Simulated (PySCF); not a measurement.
C4H12SeSi

Input file:

```
{"job": {"kind": "uv", "xc": "wB97X-D", "basis": "def2-SVPD", "nstates": 8, "ntriplets": 3}, "charge": 0, "multiplicity": 1}
C      2.925689    -0.230316    -0.348320
C      1.671430     0.018301     0.479006
Si     0.083534    -0.319649    -0.502448
C     -1.445504     0.003021     0.604181
C     -2.759257    -0.351402    -0.063555
Se    -1.454088     1.901230     1.197716
H      3.822897    -0.045090     0.239566
H      2.947005     0.422301    -1.217461
H      2.954314    -1.258978    -0.699538
H      1.677069     1.050165     0.835160
H      1.700716    -0.614411     1.368376
H     -0.015766     0.565966    -1.671945
H      0.016047    -1.721295    -0.938956
H     -1.356575    -0.536490     1.551232
H     -3.607241    -0.129049     0.583141
H     -2.773648    -1.413823    -0.300561
H     -2.880843     0.205186    -0.991239
H     -1.514538     2.460650    -0.136012
```

Launched as:

```sh
OMP_NUM_THREADS=1 python probes_run.py task.json out
```

Geometry: GFN2-xTB.

All numbers below come from wB97X-D/def2-SVPD, SCF density, gas phase in PySCF.

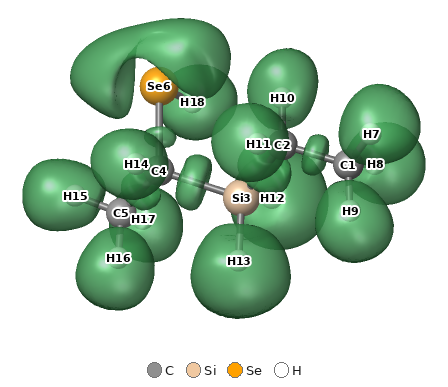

Figure 1. Isosurface of the electron localisation function at 0.8 (green), seen at a tilt. Core shells and regions of very low density are left out.

Identify the bonds, lone pairs and shells in this picture.

Answer. The ELF exceeds this value in two regions between bonded C–C atoms (shared pairs), one region between bonded C–Se atoms (shared pairs), two regions between bonded C–Si atoms (shared pairs), twelve regions around hydrogen nuclei and one region wrapped around Se (its valence shell). Profiles from the grid: C–C (1.52 Å): the ELF peaks at about 0.95 between the atoms; localised, covalent bonding. C–Si (1.90 Å): the ELF peaks at about 0.95 between the atoms (localised, covalent bonding).

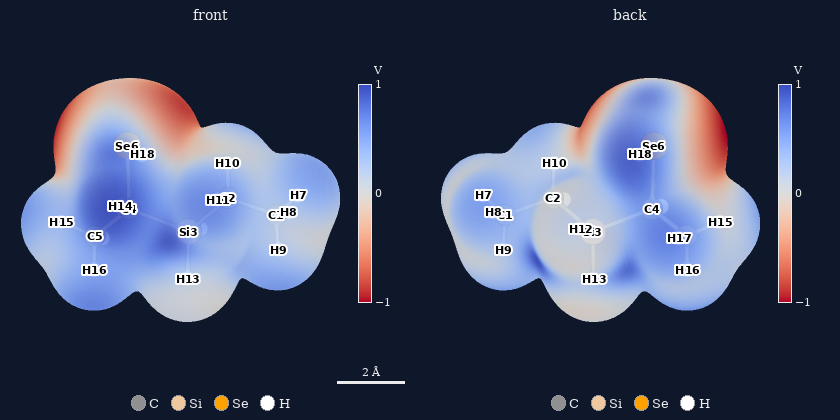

Figure 2. The electrostatic potential painted on the density surface at 0.002 e/bohr³, seen from the front and from behind; the colour scale runs from red (negative) to blue (positive).

Where is the surface potential most negative and most positive?

Answer. The most negative region (about −1.0 V, or −23 kcal/mol for a unit charge) lies over Se6, the most positive (about +1.0 V, or +23 kcal/mol for a unit charge) over Si3, H14 and H18.

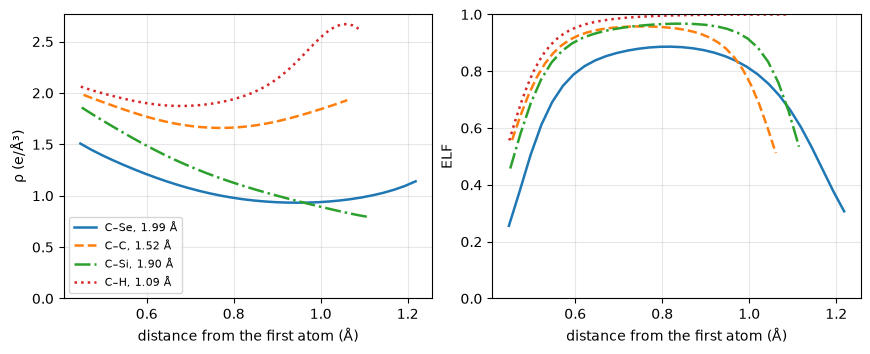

Figure 3. Total electron density and ELF along straight lines between neighbouring atoms. The curves leave out the atomic cores.

What kind of bonding do the profiles show?

Answer. C–Se (1.99 Å): ρ at the midpoint is about 0.94 e/Å³; the ELF peaks at about 0.90 between the atoms: localised, covalent bonding.
C–C (1.52 Å): ρ is about 1.7 e/Å³ halfway; the ELF peaks at about 0.95 between the atoms, as expected for a shared electron pair.
C–Si (1.90 Å): ρ at the midpoint is about 0.95 e/Å³; the ELF peaks at about 0.95 between the atoms: a shared electron pair.
C–H (1.09 Å): ρ at the midpoint is about 1.9 e/Å³; the ELF climbs to about 1 towards the hydrogen, as it does in any bond to H (an ordinary covalent bond to hydrogen).

Cost: the TDDFT wB97X-D/def2-SVPD run behind this (18 atoms in its input) took 2.1 min on one thread of Arm Neoverse N1, with a peak memory of 1 GiB. The host was shared with other jobs, which can slow a run.
